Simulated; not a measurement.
```xyz
5

C     0.4238   -0.4284   -0.0297
F    -0.1529    2.0435   -1.5279
F    -1.8717    1.4096    0.1711
Si   -0.4742    0.9192   -0.4354
Si    1.3240   -1.7773    0.3770
```

Geometry: PBE0-D3(BJ)/def2-SVP.

Method: isolated molecule in a Gaussian basis; Kohn-Sham density functional theory, functional PBE0.

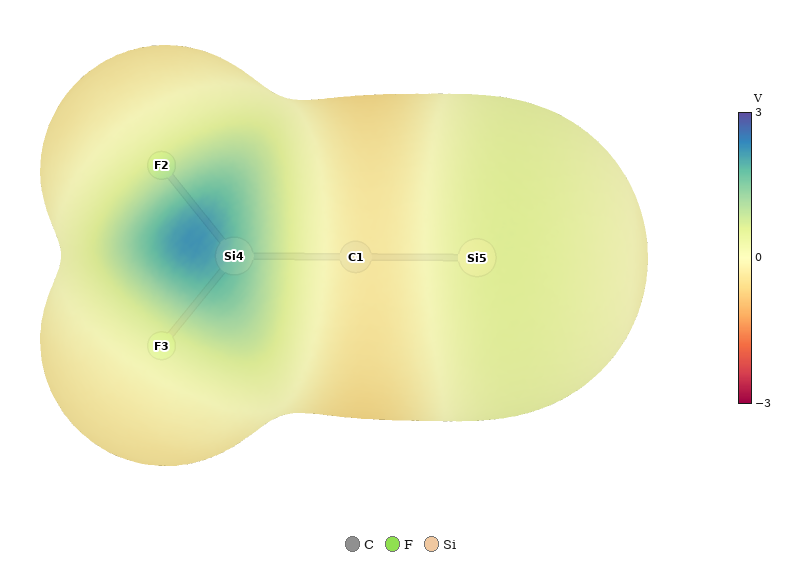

CF₂Si₂. The molecular electrostatic potential painted on the density surface at 0.001 e/bohr³, seen across its widest extent; red is negative and blue positive.

Question: Where is the surface potential most negative and most positive?

Answer: The most negative region (about −0.6 V) lies over C1 and Si5, the most positive (about +2.2 V) over Si4.

Question: How polar is the molecule by this calculation?

Answer: Its dipole moment is 0.20 D.

Run time: the run behind this (5 atoms in its input) took 9 s of wall time on one thread of Intel Xeon 6975P-C (Granite Rapids). The host was shared with other jobs. The program was a development build.
